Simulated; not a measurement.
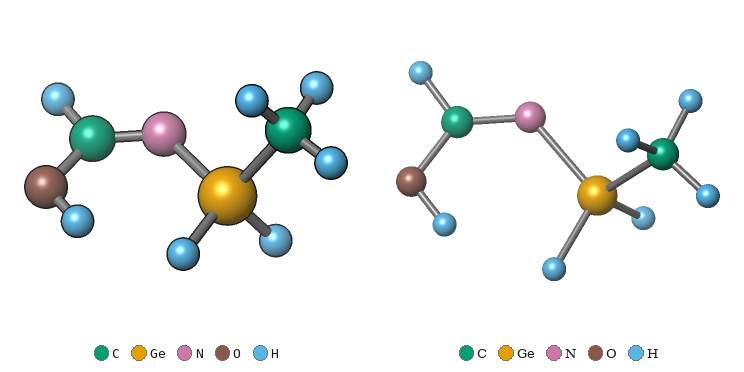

The same structure drawn twice, from different directions.

The geometry was computed by an optimisation with PBE-D4/def2-SVP. No frequency run is at hand to confirm it as a minimum.

What does the picture show?

It has 12 atoms: 2 carbon, 7 hydrogen, 1 germanium, 1 nitrogen and 1 oxygen (C₂H₇GeNO). As SMILES it reads `[CH3][GeH2]/[N]=C\O`. Among its groups: imine. The point group is C1. Coordination: 1 C tetrahedral; 1 Ge tetrahedral; 1 N bent; 1 C trigonal planar; 1 O bent.

Cost: the calculation behind this (12 atoms in its input) took 27 s of wall time on 4 threads of Arm Neoverse V1. The host was shared with other jobs. The program was a development build.
